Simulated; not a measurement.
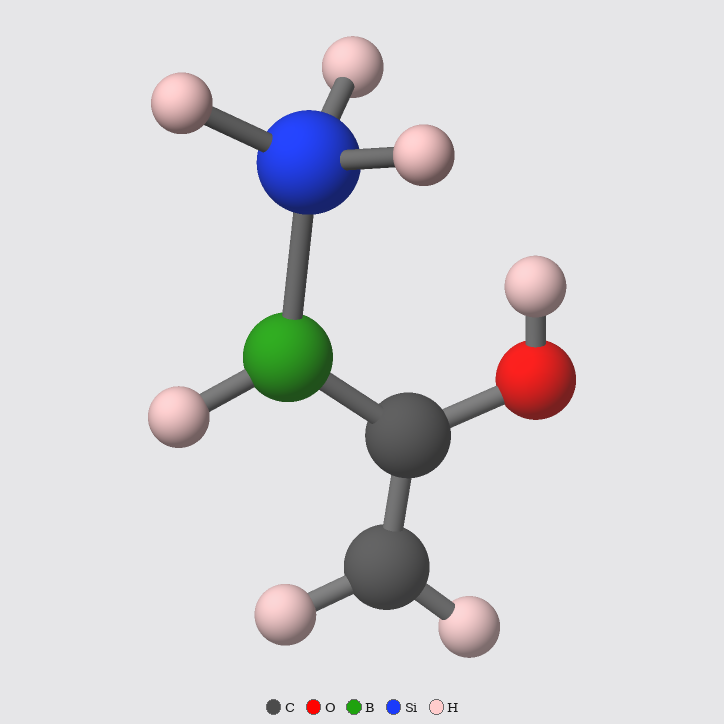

The picture shows the input geometry.

The calculation was set up as follows.

```yaml
crystal:
  periodic: [false, false, false]
  atoms:
    - {symbol: C, position_ang: [0.341379, 1.275386, 1.927895]}
    - {symbol: C, position_ang: [0.443640, 0.359932, 0.913243]}
    - {symbol: O, position_ang: [1.498839, -0.510612, 0.939415]}
    - {symbol: B, position_ang: [-0.627525, 0.358345, -0.204710]}
    - {symbol: Si, position_ang: [-0.564076, -0.946559, -1.756962]}
    - {symbol: H, position_ang: [-0.493286, 1.987420, 1.937110]}
    - {symbol: H, position_ang: [1.081987, 1.316737, 2.744579]}
    - {symbol: H, position_ang: [1.439452, -1.092850, 0.159614]}
    - {symbol: H, position_ang: [-1.522294, 1.177964, -0.121394]}
    - {symbol: H, position_ang: [0.747218, -0.815106, -2.503452]}
    - {symbol: H, position_ang: [-1.679501, -0.793168, -2.753273]}
    - {symbol: H, position_ang: [-0.588732, -2.372788, -1.248066]}
basis:
  gaussian: {orbitals: def2-TZVP}
hamiltonian: {xc: pbe0, dispersion: d4}
relax: {f_tol: 0.005, max_steps: 150}
```

Command:

```sh
dft run in.yaml --threads 4 --pin off --events-out ev --progress --plain --max-ram 10444MiB
```

Result (its end):

```
mean field -12780.48500349 eV, -469.6741609542 hartree, gradient 1.1e-5 eV, S^2 0.000000; 1 other end points of the search recorded, 0 dependent functions left out
the calculation of the forces begins
reference -12780.48503857 eV, -469.6741622437 hartree; 23, 23 occupied and 180, 180 virtual orbitals, 1256 factors
Total energy: -12780.68659298 eV, -469.6815692316 hartree
Atom 0 at     0.344710     1.274879     1.907242 Å, force     0.000302    -0.000108    -0.000056 eV/Å
Atom 1 at     0.501853     0.452621     0.852880 Å, force    -0.000010    -0.000201    -0.000203 eV/Å
Atom 2 at     1.730494    -0.099779     0.644455 Å, force     0.000016     0.000060    -0.000080 eV/Å
Atom 3 at    -0.692746     0.169088    -0.068710 Å, force    -0.000049     0.000185    -0.000026 eV/Å
Atom 4 at    -0.594914    -1.037316    -1.682885 Å, force     0.000095    -0.000019     0.000076 eV/Å
Atom 5 at    -0.620849     1.722849     2.090596 Å, force    -0.000145     0.000097     0.000068 eV/Å
Atom 6 at     1.161823     1.504595     2.584229 Å, force    -0.000115    -0.000051     0.000110 eV/Å
Atom 7 at     1.690549    -0.658551    -0.138287 Å, force    -0.000097     0.000105     0.000105 eV/Å
Atom 8 at    -1.729724     0.700240     0.198259 Å, force     0.000047    -0.000006    -0.000048 eV/Å
Atom 9 at     0.767541    -1.626347    -1.880172 Å, force     0.000004     0.000009    -0.000024 eV/Å
Atom 10 at    -0.932042    -0.284766    -2.923213 Å, force    -0.000039    -0.000094     0.000077 eV/Å
Atom 11 at    -1.549593    -2.172813    -1.550392 Å, force    -0.000010     0.000023     0.000001 eV/Å
Dipole moment:    -0.097745     0.034306     0.003614 e Å
```

Run time: the PBE0-D4/def2-TZVP relaxation behind this (12 atoms in its input) took 91 s (wall time) on 4 threads of Arm Neoverse V1. The host was shared, so the time is rough. The program was a development build.
